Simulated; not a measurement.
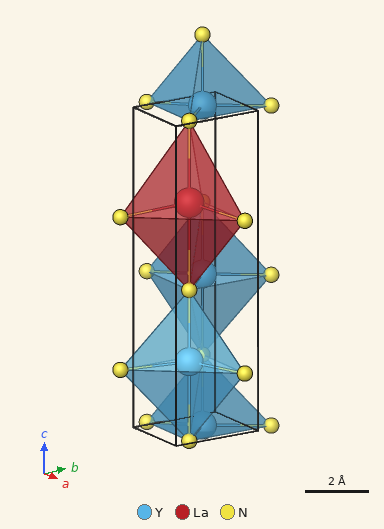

Polyhedral drawing of the structure, looking slightly off an axis. The conventional unit cell is outlined; an atom on or near a face, edge or corner is repeated at each equivalent position. Some neighbours outside the box are added.

LaY3N4, space group P3m1 (No. 156), a = 4.047 Å, b = 4.047 Å, c = 10.367 Å, α = 90.00°, β = 90.00°, γ = 120.00°. Provenance: a structure type filled with these elements by a generator (whether the compound takes this form wasn't checked). Earlier steps of the study may have refined or changed the cell and positions. An electronic-structure calculation with the program was run on it.

This one geometry was computed with an electronic-structure code (DFT, plane waves, PAW) at five levels of theory: r2SCAN, HSE06, PBE, PBE0 and PBE with spin-orbit coupling. It was relaxed beforehand with r2SCAN.

### Which level gives the highest pressure at this volume, and what does that say about its equilibrium volume?

Highest: PBE (0.7 GPa) and PBE with spin-orbit coupling (0.7 GPa), which points to the largest equilibrium volume. Lowest, with the smallest volume: HSE06 (-1.1 GPa) and PBE0 (-1.0 GPa). Levels within 0.5 GPa of each other can't be told apart.

### How does the band gap change with the level of theory?

PBE with spin-orbit coupling: a gap of 1.46 eV, indirect; PBE: a gap of 1.63 eV, indirect; r2SCAN: a gap of 1.86 eV, indirect; HSE06: a gap of 2.46 eV, indirect; PBE0: a gap of 3.16 eV, indirect.

### Collect the results in a table.

| level | cutoff (eV) | k-mesh of the run's cell | gap (eV) | pressure (GPa) |
| --- | --- | --- | --- | --- |
| r2SCAN | 500 | 12×12×4 | 1.86 | 0.0 |
| HSE06 | 420 | 6×6×2 | 2.46 | -1.1 |
| PBE | 420 | 12×12×4 | 1.63 | 0.7 |
| PBE0 | 420 | 6×6×2 | 3.16 | -1.0 |
| PBE with spin-orbit coupling | 420 | 12×12×4 | 1.46 | 0.7 |

Gaps are taken on the k-mesh, the band path or extra points of each run.

Timing: 5 timed runs behind this (inputs of 8 atoms) needed 4.5 to 62 s of wall time each (median 23 s), on 4 threads of AMD EPYC 9R45 (Zen 5). Of these: PBE band structure, 4.5 s; r2SCAN single point, 5.9 s; HSE06 single point, 62 s; PBE0 single point, 62 s. Launch command: `dft run input.yaml --threads 4 --pin off --max-ram 6451MiB --backend cpu --events-out ev --progress --plain --runs-dir out`. This isn't a like-for-like benchmark. The hosts were shared, and the program was a development build.
